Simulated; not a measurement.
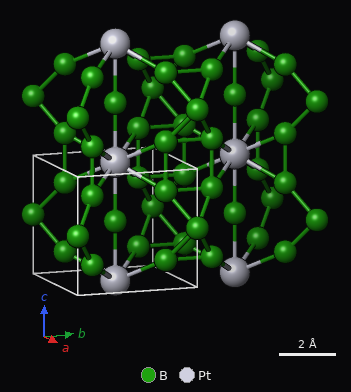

This is the input geometry for a relaxation of crystalline B₁₀Pt (a generated structure, set up in P4/mmm). The picture is a ball-and-stick view of the cell of the calculation, repeated 1 × 2 × 2 with one cell outlined, seen slightly off an axis.

The calculation used DFT PBE, scalar-relativistic, plane waves, PAW.

Input file:
```yaml
crystal:
  lattice:
    - [4.6077067, 0.0, 0.0]
    - [0.0, 4.6077067, 0.0]
    - [0.0, 0.0, 4.3479415965]
  atoms:
    - { symbol: B, position: [0.192903075, 0.192903075, 0.2088233613] }
    - { symbol: B, position: [0.807096925, 0.807096925, 0.2088233613] }
    - { symbol: B, position: [0.807096925, 0.192903075, 0.2088233613] }
    - { symbol: B, position: [0.192903075, 0.807096925, 0.2088233613] }
    - { symbol: B, position: [0.807096925, 0.192903075, 0.7911766387] }
    - { symbol: B, position: [0.192903075, 0.807096925, 0.7911766387] }
    - { symbol: B, position: [0.192903075, 0.192903075, 0.7911766387] }
    - { symbol: B, position: [0.807096925, 0.807096925, 0.7911766387] }
    - { symbol: B, position: [0.5, 0.5, 0.5] }
    - { symbol: B, position: [0.0, 0.0, 0.5] }
    - { symbol: Pt, position: [0.5, 0.5, 0.0] }
basis:
  ecutwfc: 420
kpoints:
  mp_grid: { grid: [8, 8, 10] }
hamiltonian:
  xc: pbe
scf:
  occupations: { method: gaussian, width: 0.1 }
output:
  forces: true
  stress: true
  eigenvalues: true
relax:
  adjacent_minimum: "off"
  f_tol: 0.01
  max_steps: 80
  cell: { stress_tol: 0.05 }
```

Launched with:
```bash
dft run input.yaml --threads 1 --pin off --max-ram 2560MiB --backend cpu --events-out ev --progress --plain --runs-dir out
```

### What does the optimiser find from here?

The largest moves relative to the cell, 0.007 Å, are those of 8 atoms (B1, B2, B3, B4 and others). B8 goes along [−1 −1 0]. Pt stays in place. The drawn cell changes at constant volume: a = b 4.608 → 4.621 Å (+0.3 %), c 4.348 → 4.322 Å (−0.6 %). Some distances before and after: B9–Pt11 2.174 → 2.161 Å, B1–B7 1.816 → 1.805 Å. The space group stays P4/mmm (No. 123). Over 3 accepted moves (4 points after the start) the energy falls by 1.1 meV per atom. Largest force component: 0.14 eV/Å at the start, 0.00018 eV/Å at the end. Pressure: 0.15 GPa at the start and 0.01 GPa at the end. The SCF was repeated once at an unchanged geometry on a basis and grid sized afresh for the cell, which shifted the energy by less than 0.05 meV per atom at most.

Step by step:

```tsv
step	E − E(0), meV/atom	largest force component, eV/Å	pressure, GPa	volume, Å³/atom	note
0	0.00	0.1442	0.15	8.392	
1	-0.86	0.0813	0.27	8.383	
2	-1.12	0.0016	-0.04	8.390	
3	-1.12	0.0003	0.01	8.389	
4	-1.12	0.0002	0.01	8.389	same geometry, new basis
```

The structure at the end:

```
B Pt
1.0
     4.62072    0.00000    0.00000
     0.00000    4.62072    0.00000
     0.00000    0.00000    4.32177
B Pt
10 1
Direct
  0.19390 0.19390 0.20886
  0.80610 0.80610 0.20886
  0.80610 0.19390 0.20886
  0.19390 0.80610 0.20886
  0.80610 0.19390 0.79114
  0.19390 0.80610 0.79114
  0.19390 0.19390 0.79114
  0.80610 0.80610 0.79114
  0.50000 0.50000 0.50000
  0.00000 0.00000 0.50000
  0.50000 0.50000 0.00000
```

Timing: the PBE cell relaxation behind this (11 atoms in its input) took 70 s on one thread of Arm Neoverse V2, with a peak memory of 0.5 GiB. The host was shared with other jobs. The program was a development build.
